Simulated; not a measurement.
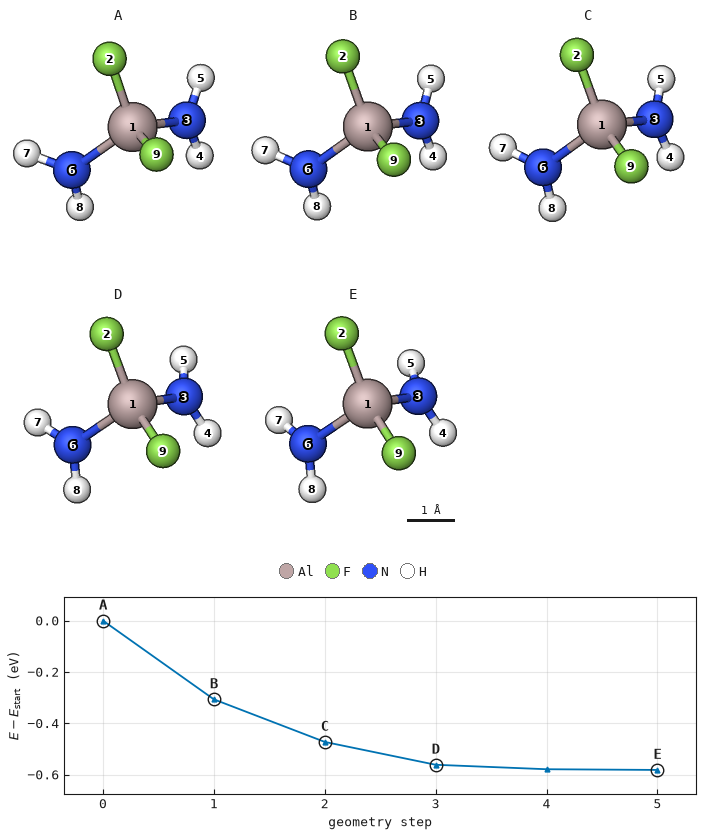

Frames of a relaxation of AlN2H4F2 (multiplicity 2), marked on the history of the run. The picture is a ball-and-stick view, seen from a free direction.

The run was meant to prepare an end point of a later path (reaction) calculation, from a guessed geometry; whether the relaxed structure still is that end point isn't judged here.

Theory: UKS B3LYP-D4/def2-SVP. Settings: collinear spin; force threshold 0.03 eV/Å; at most 50 steps.

**What happens along the run?**

H7 moves most after the best rigid fit: 0.63 Å. By element the largest moves are H 0.63 Å, F 0.49 Å, Al 0.14 Å, N 0.12 Å. Among the contacts that change: Al1–F9 1.640 → 1.670 Å, Al1–N3 1.866 → 1.872 Å, N3–H5 1.026 → 1.020 Å, Al1–F2 1.666 → 1.671 Å. Among the angles between lasting bonds that change: F2–Al1–F9 93.3° → 119.6°, N3–Al1–F9 121.6° → 111.4°, N6–Al1–F9 120.6° → 111.4°. After 5 geometry steps the energy has fallen by 0.582 eV. Largest force component: 2 eV/Å at the start, 0.025 eV/Å at the end. The run took 13 s on 4 threads of Arm Neoverse V1 (shared host), peak memory 0.27 GiB. From step 0 to 1: H and F atoms move most (0.12 Å), energy −0.307 eV. From step 1 to 2: F9 moves most (0.20 Å), energy −0.166 eV. From step 2 to 3: H atoms move most (0.20 Å), energy −0.089 eV. From step 3 to 5: H atoms move most (0.19 Å), energy −0.020 eV.

| step | E − E(0), eV | largest force component, eV/Å |
| --- | --- | --- |
| 0 | 0.0000 | 2.0175 |
| 1 | -0.3067 | 0.8682 |
| 2 | -0.4726 | 0.5769 |
| 3 | -0.5616 | 0.2423 |
| 4 | -0.5790 | 0.1376 |
| 5 | -0.5818 | 0.0248 |
